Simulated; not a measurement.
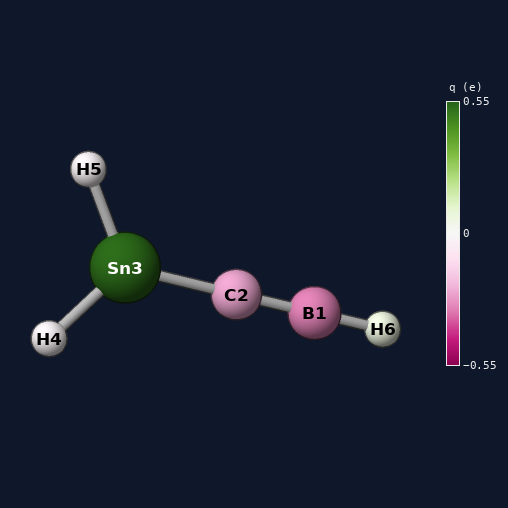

Atoms are coloured by their Mulliken charges. The computed structure is the end point of a PBE0-D4/def2-TZVP optimisation. No frequency run is at hand to confirm it as a minimum. Level of theory: RKS PBE0-D4/def2-TZVP, core potentials on Sn.

Give the Mulliken charges atom by atom.

```csv
atom,value (e)
B1,−0.31
C2,−0.25
Sn3,0.53
H4,−0.02
H5,−0.02
H6,0.06
```

Mulliken values depend strongly on the basis set and can even reverse the polarity of a bond.

The PBE0-D4/def2-TZVP run behind this (6 atoms in its input) needed 12 s of wall time on 2 threads of Arm Neoverse V2. The host was shared, so the time is rough. The program was a development build.
